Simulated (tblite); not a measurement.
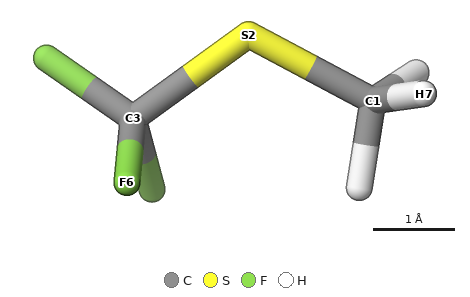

The starting structure (stick view, seen at a tilt; atoms are numbered from 1 in the order of the input).

Geometry relaxation, with input and output: C2H3F3S

System: C2H3F3S.
Method: GFN2-xTB geometry optimisation, gas phase (tblite 0.8.0).

## The input
```
{"job": {"xc": "GFN2-xTB", "basis": "xTB", "kind": "relax"}, "charge": 0, "multiplicity": 1}
C     -2.387400    -0.380800     1.517300
S     -0.706900    -0.895900     1.468700
C      0.092700    -0.761000    -0.125900
F     -0.798600    -1.263800    -1.109200
F      1.218600    -1.488800    -0.136400
F      0.232900     0.583400    -0.399500
H     -2.595800     0.468000     2.222300
H     -2.668000     0.031500     0.541000
H     -3.027300    -1.274900     1.726400
```

The first line tells a small driver script what to run in tblite; the rest is the geometry in Å.

Command:
```bash
OMP_NUM_THREADS=1 python <driver script> task.json out
```

## What the program printed
```
step      E/eV     max force
  0    -631.90081    2.793
  1    -632.22348    1.503
  2    -632.37433    1.138
  3    -632.41114    0.627
  4    -632.43515    0.279
  5    -632.43879    0.290
  6    -632.44906    0.277
  7    -632.45543    0.356
  8    -632.46337    0.295
  9    -632.46825    0.232
 10    -632.47333    0.215
 11    -632.47881    0.277
 12    -632.48509    0.298
 13    -632.49121    0.250
 14    -632.49631    0.217
 15    -632.49989    0.167
 16    -632.50285    0.202
 17    -632.50538    0.145
 18    -632.50672    0.083
 19    -632.50716    0.048
 20    -632.50733    0.040
 21    -632.50748    0.037
 22    -632.50764    0.037
 23    -632.50779    0.047
 24    -632.50795    0.055
 25    -632.50820    0.058
 26    -632.50865    0.075
 27    -632.50940    0.102
 28    -632.51028    0.104
 29    -632.51108    0.089
 30    -632.51195    0.082
 31    -632.51300    0.103
 32    -632.51411    0.114
 33    -632.51493    0.083
 34    -632.51533    0.042
 35    -632.51550    0.038
 36    -632.51563    0.035
 37    -632.51573    0.027
 38    -632.51579    0.015
 39    -632.51583    0.016
 40    -632.51585    0.010
 41    -632.51586    0.008
 42    -632.51587    0.006
 43    -632.51587    0.006
 44    -632.51588    0.008
 45    -632.51589    0.010
 46    -632.51589    0.010
 47    -632.51590    0.010
 48    -632.51591    0.009
 49    -632.51593    0.016
 50    -632.51597    0.022
 51    -632.51606    0.035
 52    -632.51623    0.066
 53    -632.51654    0.125
 54    -632.51719    0.172
 55    -632.51699    0.400
 56    -632.52007    0.255
 57    -632.52329    0.142
 58    -632.52730    0.335
 59    -632.53279    0.253
 60    -632.54040    0.467
 61    -632.53388    0.426
 62    -632.54828    0.216
 63    -632.55011    0.198
 64    -632.55437    0.310
 65    -632.55878    0.228
 66    -632.56218    0.170
 67    -632.56464    0.127
 68    -632.56691    0.203
 69    -632.56811    0.183
 70    -632.56919    0.065
 71    -632.56942    0.057
 72    -632.56957    0.023
 73    -632.56964    0.022
 74    -632.56969    0.017
 75    -632.56971    0.009
 76    -632.56972    0.007
 77    -632.56972    0.004
```

## Trajectory as extended XYZ (Å, eV, eV/Å), 12 frames, from step=0 to step=77
```
9
Properties=species:S:1:pos:R:3:forces:R:3 step=0 energy=-631.90081
C    -2.3874   -0.3808    1.5173   -2.0630   0.8210  -0.6790
S    -0.7069   -0.8959    1.4687    1.5690  -1.0130   2.0770
C     0.0927   -0.7610   -0.1259   -1.6930   0.2690  -1.2210
F    -0.7986   -1.2638   -1.1092    1.6200   0.7560   0.8650
F     1.2186   -1.4888   -0.1364   -1.0940   1.2800  -0.3360
F     0.2329    0.5834   -0.3995    0.5740  -1.6640  -0.4020
H    -2.5958    0.4680    2.2223    0.5510  -1.0260  -0.2660
H    -2.6680    0.0315    0.5410    0.0050  -0.2790   0.0010
H    -3.0273   -1.2749    1.7264    0.5310   0.8560  -0.0390
9
Properties=species:S:1:pos:R:3:forces:R:3 step=7 energy=-632.45543
C    -2.3967   -0.3720    1.4703   -0.2780   0.0500  -0.0070
S    -0.6762   -0.9306    1.5836    0.3310  -0.1300   0.0030
C     0.0059   -0.7494   -0.1076   -0.0010   0.0480  -0.0300
F    -0.7837   -1.2351   -1.0704   -0.0460   0.0160   0.1770
F     1.1627   -1.4011   -0.1574   -0.0700  -0.0320  -0.0080
F     0.2613    0.5214   -0.4363   -0.1310   0.0330   0.0540
H    -2.5389    0.3989    2.2233    0.0500   0.0780  -0.1060
H    -2.6418    0.0036    0.4822    0.1520  -0.0120   0.0140
H    -3.0324   -1.2178    1.7170   -0.0080  -0.0500  -0.0970
9
Properties=species:S:1:pos:R:3:forces:R:3 step=14 energy=-632.49631
C    -2.3606   -0.3908    1.4492   -0.0070   0.0900  -0.0460
S    -0.6402   -0.9725    1.6419   -0.0030   0.0450  -0.0690
C    -0.0223   -0.7369   -0.0604   -0.0370  -0.0940  -0.0820
F    -0.8712   -1.2304   -0.9671   -0.0510  -0.0220  -0.0100
F     1.1307   -1.3778   -0.1998    0.0380   0.0630   0.0010
F     0.1771    0.5419   -0.4034   -0.0470  -0.0690   0.1800
H    -2.4991    0.4232    2.1567   -0.0970  -0.1170   0.0080
H    -2.5130   -0.0197    0.4411    0.0500  -0.0450  -0.0130
H    -3.0412   -1.2195    1.6465    0.1540   0.1500   0.0310
9
Properties=species:S:1:pos:R:3:forces:R:3 step=21 energy=-632.50748
C    -2.3416   -0.3799    1.4370   -0.0050   0.0010  -0.0020
S    -0.6310   -0.9808    1.6545   -0.0290   0.0020  -0.0040
C    -0.0358   -0.7513   -0.0520   -0.0020  -0.0040  -0.0090
F    -0.8936   -1.2401   -0.9534    0.0210  -0.0130   0.0010
F     1.1267   -1.3648   -0.2221    0.0050   0.0090   0.0070
F     0.1373    0.5391   -0.3588   -0.0300  -0.0030   0.0030
H    -2.5136    0.4259    2.1440    0.0290  -0.0210  -0.0100
H    -2.4720   -0.0225    0.4215    0.0030   0.0040   0.0280
H    -3.0163   -1.2078    1.6340    0.0080   0.0250  -0.0120
9
Properties=species:S:1:pos:R:3:forces:R:3 step=28 energy=-632.51028
C    -2.3318   -0.3738    1.4313    0.0440   0.0020   0.0210
S    -0.6378   -1.0119    1.6521   -0.0250  -0.0830   0.0090
C    -0.0481   -0.7648   -0.0486    0.0360   0.0180   0.0090
F    -0.8761   -1.2852   -0.9596    0.0080  -0.0210   0.0140
F     1.1415   -1.3257   -0.2114    0.0150   0.0230  -0.0270
F     0.0643    0.5353   -0.3423    0.0140   0.0110  -0.0620
H    -2.4728    0.4244    2.1492   -0.0740   0.0380   0.0630
H    -2.4527    0.0059    0.4253    0.0230   0.0260  -0.0610
H    -3.0264   -1.1865    1.6087   -0.0410  -0.0140   0.0350
9
Properties=species:S:1:pos:R:3:forces:R:3 step=35 energy=-632.51550
C    -2.3266   -0.3576    1.4358    0.0100  -0.0170   0.0140
S    -0.6645   -1.0853    1.6319    0.0170   0.0250   0.0030
C    -0.0504   -0.7807   -0.0532   -0.0040  -0.0080  -0.0040
F    -0.8245   -1.3622   -0.9757    0.0100  -0.0030  -0.0230
F     1.1793   -1.2537   -0.1952   -0.0150   0.0110  -0.0020
F    -0.0267    0.5229   -0.3527    0.0040  -0.0130   0.0060
H    -2.4412    0.4211    2.1820   -0.0070   0.0100   0.0050
H    -2.4293    0.0581    0.4401    0.0230   0.0010   0.0010
H    -3.0559   -1.1448    1.5917   -0.0380  -0.0060  -0.0010
9
Properties=species:S:1:pos:R:3:forces:R:3 step=42 energy=-632.51587
C    -2.3265   -0.3576    1.4386    0.0010   0.0010   0.0010
S    -0.6655   -1.0890    1.6308    0.0010   0.0020  -0.0010
C    -0.0518   -0.7836   -0.0553   -0.0010   0.0000   0.0000
F    -0.8162   -1.3714   -0.9819    0.0000   0.0010   0.0010
F     1.1824   -1.2453   -0.1934   -0.0050   0.0000   0.0040
F    -0.0377    0.5203   -0.3538   -0.0010  -0.0030  -0.0030
H    -2.4392    0.4205    2.1864   -0.0010  -0.0020   0.0030
H    -2.4213    0.0632    0.4442    0.0010   0.0020   0.0020
H    -3.0641   -1.1392    1.5892    0.0040  -0.0010  -0.0050
9
Properties=species:S:1:pos:R:3:forces:R:3 step=49 energy=-632.51593
C    -2.3253   -0.3560    1.4395   -0.0150   0.0020  -0.0050
S    -0.6657   -1.0888    1.6302    0.0060   0.0070   0.0100
C    -0.0534   -0.7845   -0.0558    0.0060   0.0000  -0.0060
F    -0.8139   -1.3765   -0.9828   -0.0080  -0.0070   0.0020
F     1.1821   -1.2432   -0.1899    0.0110  -0.0020  -0.0060
F    -0.0426    0.5183   -0.3586    0.0000   0.0030   0.0050
H    -2.4409    0.4176    2.1919    0.0030  -0.0110  -0.0050
H    -2.4177    0.0705    0.4471   -0.0010   0.0030   0.0090
H    -3.0624   -1.1397    1.5831   -0.0020   0.0060  -0.0040
9
Properties=species:S:1:pos:R:3:forces:R:3 step=56 energy=-632.52007
C    -2.3235   -0.3461    1.4313    0.2190  -0.0650   0.1130
S    -0.6204   -0.9597    1.6708    0.0050  -0.0040  -0.0720
C    -0.0628   -0.7912   -0.0578    0.0240  -0.0430   0.1050
F    -0.8709   -1.4286   -0.9130    0.0930   0.0620   0.0480
F     1.1611   -1.2821   -0.1965   -0.0500  -0.0120  -0.0500
F    -0.0321    0.4906   -0.4395   -0.0410  -0.0400  -0.0550
H    -2.5330    0.3098    2.2632   -0.0840   0.0910   0.1590
H    -2.3578    0.2174    0.5098   -0.1170  -0.0140  -0.1140
H    -3.0005   -1.1924    1.4362   -0.0490   0.0240  -0.1340
9
Properties=species:S:1:pos:R:3:forces:R:3 step=63 energy=-632.55011
C    -2.3053   -0.3045    1.4384   -0.0160  -0.0020  -0.0610
S    -0.5775   -0.8226    1.6978    0.0280  -0.0130  -0.0410
C    -0.0647   -0.8222   -0.0529   -0.0610   0.0430  -0.0330
F    -0.8781   -1.5675   -0.8074    0.0150  -0.0440   0.0100
F     1.1700   -1.2791   -0.2061   -0.0540  -0.0180   0.0780
F    -0.1044    0.4114   -0.5700   -0.0030   0.0310  -0.0100
H    -2.6311    0.1146    2.3898   -0.0150  -0.1040  -0.1680
H    -2.3389    0.4554    0.6594    0.0130  -0.0220   0.1260
H    -2.9099   -1.1677    1.1557    0.0940   0.1290   0.1000
9
Properties=species:S:1:pos:R:3:forces:R:3 step=70 energy=-632.56919
C    -2.2795   -0.2577    1.4360    0.0110   0.0580  -0.0280
S    -0.5453   -0.7350    1.7044   -0.0300  -0.0020  -0.0310
C    -0.0861   -0.8524   -0.0549   -0.0110   0.0200   0.0000
F    -0.8549   -1.7243   -0.7152   -0.0030  -0.0090   0.0150
F     1.1741   -1.2386   -0.1911    0.0110   0.0030   0.0040
F    -0.2254    0.3214   -0.6815    0.0070  -0.0100   0.0050
H    -2.7045   -0.1026    2.4217    0.0090  -0.0100   0.0000
H    -2.3172    0.6659    0.8631    0.0120  -0.0300   0.0340
H    -2.8011   -1.0591    0.9223   -0.0060  -0.0200   0.0030
9
Properties=species:S:1:pos:R:3:forces:R:3 step=77 energy=-632.56972
C    -2.2786   -0.2483    1.4366   -0.0010  -0.0030   0.0020
S    -0.5477   -0.7362    1.6998   -0.0020  -0.0010   0.0000
C    -0.0876   -0.8588   -0.0578    0.0000   0.0010   0.0000
F    -0.8370   -1.7562   -0.7065    0.0000  -0.0010   0.0000
F     1.1815   -1.2179   -0.1899   -0.0020   0.0000  -0.0010
F    -0.2530    0.3039   -0.6971    0.0010   0.0000   0.0000
H    -2.7072   -0.1316    2.4261    0.0000   0.0010  -0.0010
H    -2.3121    0.6951    0.8999    0.0010   0.0010  -0.0010
H    -2.7983   -1.0322    0.8936    0.0030   0.0010   0.0000
```

## Results in brief

- outcome: converged
- total energy: −632.5697 eV
- hardware: 1 CPU thread, shared host
- peak memory: 0.18 GiB

Timing: the GFN2-xTB geometry optimisation behind this (9 atoms in its input) took 0.32 s of wall time on one thread of AMD EPYC 7B13. The machine was shared with other jobs, which can slow a run.
